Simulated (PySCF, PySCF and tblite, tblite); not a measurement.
# C₄H₉NSSi: a path driven as rotation about a bond, and NMR exchange, part 2 of 2

PySCF and tblite. Atoms count from 0. Earlier steps stand in the parts before.

## 9. Shieldings, end: PBE0/pcSseg-1 in chloroform

Job settings and geometry (Å):

```
{"job": {"kind": "nmr", "xc": "PBE0", "basis": "pcSseg-1", "solvent": "chloroform", "pop": false}, "charge": 0, "multiplicity": 1}
C     -0.819875     1.821861    -0.328610
C     -1.070686     0.549534    -0.608012
N     -0.495482    -0.552764     0.012536
C     -1.354422    -1.698825     0.231396
C      0.765281    -0.578749     0.481718
Si     2.155236     0.622929    -0.007137
S      1.268112    -1.820865     1.452809
H     -0.139435     2.119881     0.448464
H     -1.306734     2.605887    -0.878760
H     -1.815175     0.286635    -1.350436
H     -0.785649    -2.614975     0.064445
H     -2.204613    -1.658387    -0.445916
H     -1.714507    -1.712717     1.262859
H      1.828733     1.266497    -1.280918
H      3.356218    -0.191262    -0.144157
H      2.303896     1.596996     1.072798
```

Standard output:

```text
coarse grid: 14240 points
cycle   1  E = -899.5735386362  dE =  8.519e-01  |g| = 4.260e-01  |ddm| = 3.656e+00
cycle   2  E = -899.4792575784  dE =  9.428e-02  |g| = 7.581e-01  |ddm| = 1.264e+00
cycle   3  E = -899.6229988195  dE = -1.437e-01  |g| = 1.051e-01  |ddm| = 8.198e-01
cycle   4  E = -899.6256417976  dE = -2.643e-03  |g| = 3.268e-02  |ddm| = 1.378e-01
cycle   5  E = -899.6259105872  dE = -2.688e-04  |g| = 8.561e-03  |ddm| = 3.894e-02
cycle   6  E = -899.6259273963  dE = -1.681e-05  |g| = 3.430e-03  |ddm| = 1.059e-02
cycle   7  E = -899.6259301333  dE = -2.737e-06  |g| = 5.880e-04  |ddm| = 3.092e-03
final grid: 127848 points
cycle   8  E = -899.6681387065  dE = -2.550e-05  |g| = 8.823e-03  |ddm| = 2.860e-02
cycle   9  E = -899.6681013913  dE =  3.732e-05  |g| = 1.461e-02  |ddm| = 2.425e-02
cycle  10  E = -899.6681587254  dE = -5.733e-05  |g| = 2.231e-03  |ddm| = 1.686e-02
cycle  11  E = -899.6681598584  dE = -1.133e-06  |g| = 2.558e-04  |ddm| = 1.798e-03
cycle  12  E = -899.6681598719  dE = -1.354e-08  |g| = 1.411e-04  |ddm| = 3.928e-04
cycle  13  E = -899.6681598767  dE = -4.748e-09  |g| = 3.476e-05  |ddm| = 1.245e-04
cycle  14  E = -899.6681598770  dE = -2.981e-10  |g| = 1.264e-05  |ddm| = 4.917e-05
converged SCF energy = -899.6681598770

GIAO shielding tensors (ppm)
atom      isotropic    diamagn.    paramagn.     s11        s22        s33       span
  0 C       73.426     257.383    -183.957    -25.538     78.086    167.729    193.266
  1 C       39.146     254.724    -215.579    -69.346     68.096    118.687    188.033
  2 N       44.414     332.598    -288.184   -118.264     86.107    165.399    283.663
  3 C      141.770     244.701    -102.931    121.693    131.624    171.994     50.301
  4 C      -38.812     257.638    -296.450   -196.143    -58.059    137.766    333.908
  5 Si     422.527     880.108    -457.581    373.159    436.901    457.521     84.362
  6 S      -37.337    1058.781   -1096.118   -734.773    -22.822    645.584   1380.357
  7 H       26.656      33.064      -6.408     22.904     26.328     30.737      7.833
  8 H       26.434      29.605      -3.170     24.727     25.662     28.913      4.186
  9 H       24.715      31.614      -6.899     21.626     24.310     28.209      6.583
 10 H       27.433      29.549      -2.115     22.577     27.352     32.371      9.794
 11 H       28.353      29.164      -0.811     24.139     27.925     32.994      8.855
 12 H       28.232      28.789      -0.558     24.241     25.822     34.631     10.390
 13 H       26.732      29.715      -2.983     21.858     27.788     30.549      8.691
 14 H       27.161      29.108      -1.946     23.115     27.117     31.252      8.136
 15 H       27.084      29.265      -2.181     24.092     25.609     31.551      7.460
```

It took 19 s on 1 thread of INTEL XEON PLATINUM 8581C at 2.10GHz, shared host; peak memory 0.89 GiB.

This run: HOMO -6.23 eV, LUMO -1.68 eV; dipole 5.18 D.

## 10. Kinetics and line shapes

Job settings and geometry (Å):

```
{"job": {"smiles": "C=CN(C)C([SiH3])=S", "charge": 0, "mult": 1, "motion": "rotation", "what": "enamine", "atoms": [1, 2], "drives": [{"terms": [["t", [0, 1, 2, 3], 0.25], ["t", [0, 1, 2, 4], 0.25], ["t", [9, 1, 2, 3], 0.25], ["t", [9, 1, 2, 4], 0.25]], "by": 180, "n": 12}], "flip": [1, 2], "study": "path", "level": {"kind": "nmr", "xc": "PBE0", "basis": "pcSseg-1", "solvent": "chloroform"}, "fields": [60, 400, 700], "first": 4, "seed": 904, "kind": "path"}, "charge": 0, "multiplicity": 1}
C     -1.836900     1.421322    -0.270328
C     -0.612279     0.905153    -0.257323
N     -0.270288    -0.365360     0.169126
C     -1.340726    -1.219756     0.638665
C      1.009242    -0.790274     0.153140
Si     2.469973     0.278944    -0.448054
S      1.432191    -2.305898     0.665634
H     -2.713874     0.895137     0.058100
H     -1.988226     2.424081    -0.624763
H      0.225180     1.493848    -0.602278
H     -0.919903    -2.185047     0.915036
H     -2.079366    -1.360787    -0.151232
H     -1.820835    -0.773096     1.510427
H      2.232728     0.629612    -1.851309
H      3.674809    -0.520815    -0.303570
H      2.530677     1.481880     0.387318
```

Standard output:

```text
stationary points (kcal/mol above the start)
  n  kind          group   xTB      DFT    lowest mode
  0  minimum      Cs       0.00     0.00      58.7
  1  saddle       C1       6.35     4.39    -121.3
  2  minimum      C1       2.74     2.24      61.8

GFN2-xTB energies: T/K, barrier G, reaction G (kcal/mol), k forward, k back (1/s)
 150.00     5.32     2.59   1.11e+05    3.3e+08
 200.00     5.31     2.57   1.32e+07   4.21e+09
 250.00     5.31     2.54   2.37e+08   1.96e+10
 298.15     5.33     2.51   1.54e+09   5.31e+10
 350.00     5.37     2.48    6.5e+09   1.14e+11
 400.00     5.42     2.45   1.83e+10   1.99e+11
 500.00     5.55     2.38   7.81e+10   4.29e+11

PBE0/pcSseg-1 + D3(BJ), IEF-PCM chloroform energies: T/K, barrier G, reaction G (kcal/mol), k forward, k back (1/s)
 150.00     3.37     2.10    7.8e+07    4.4e+10
 200.00     3.35     2.07    1.8e+09   1.65e+11
 250.00     3.36     2.04   1.21e+10   3.69e+11
 298.15     3.38     2.01   4.16e+10   6.23e+11
 350.00     3.41     1.98   1.08e+11   9.32e+11
 400.00     3.46     1.95   2.14e+11   1.25e+12
 500.00     3.60     1.89   5.58e+11   1.86e+12
```

Barriers by level (kcal/mol; entropies in cal/(mol K)). Zero-point and thermal terms come from xTB in every row. ΔG‡ leaves symmetry out; the rate counts equivalent paths (a factor of 2); effective ΔG‡, where given, is the barrier that would give that rate by Eyring's equation alone:

```csv
level,ΔE‡,with zero-point,ΔH‡,ΔS‡,ΔG‡ (298 K),ΔE of reaction,k at 298 K (1/s),effective ΔG‡
GFN2-xTB,6.35,5.39,5.31,-0.1,5.33,2.74,1.5e+09,4.92
"PBE0/pcSseg-1 + D3(BJ), IEF-PCM chloroform",4.39,3.44,3.36,-0.1,3.38,2.24,4.2e+10,2.97
```

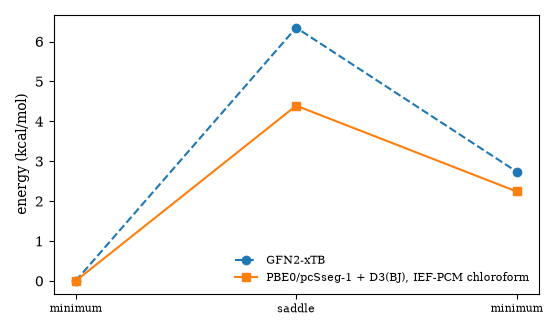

The xTB stationary points, at both levels.

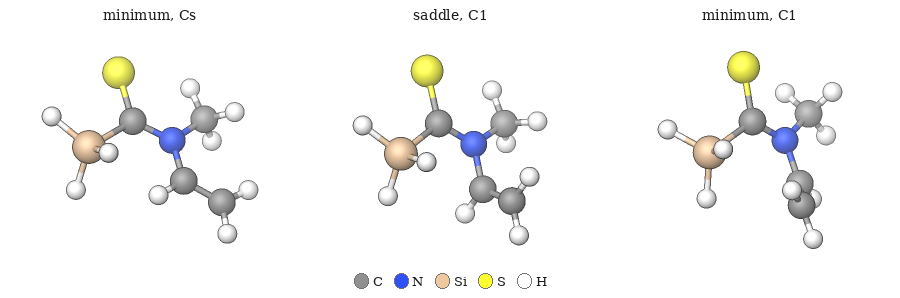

The stationary points in order.

Sites that the driver pairs across this motion, and where their lines would merge (no couplings; faster rotations, inversion at nitrogen or exchange between molecules can average them sooner):

```csv
nucleus,sites: shielding (ppm),proton frequency (MHz),spread (Hz),coalescence (K),lines at 298 K
13C,C3: 155.2; C3 (end): 141.8,700,2368,not given,–
13C,C0: 84.0; C0 (end): 73.4,700,1859,not given,–
29Si,Si5: 415.1; Si5 (end): 422.5,700,1035,not given,–
13C,C1: 41.5; C1 (end): 39.1,700,409,not given,–
1H,H8: 26.74; H8 (end): 26.43,700,216,not given,–
1H,"H10, H11, H12: 27.75; H10, H11, H12 (end): 28.01",700,175,not given,–
1H,"H13, H14, H15: 26.86; H13, H14, H15 (end): 26.99",700,96,not given,–
15N,N2: 45.6; N2 (end): 44.4,700,82,not given,–
```

A dash: the driver gave no coalescence for this row (it judged the minor form too scarce).

Rows that set an atom against itself at the end compare its shielding in the two forms.

## 11. Summary of results

This closing draws on all 2 parts.

| quantity | value |
| --- | --- |
| barrier (PBE0/pcSseg-1 + D3(BJ), IEF-PCM chloroform) | ΔE‡ 4.4, ΔG‡(298 K) 3.4 kcal/mol |
| barrier (GFN2-xTB) | ΔE‡ 6.3 kcal/mol |
| rate at 298 K | 4.2e+10 s⁻¹ |
| end of the path | 2.2 kcal/mol from the start |

DFT puts the top 4.4 kcal/mol above the start (xTB: 6.3); the rate from the DFT barrier is 4.2e+10 s⁻¹ at 298 K. An error of 1.4 kcal/mol changes that rate tenfold.

Hardware for the timed runs behind this: one thread of Intel Xeon Platinum 8581C. The machines were shared with other jobs.
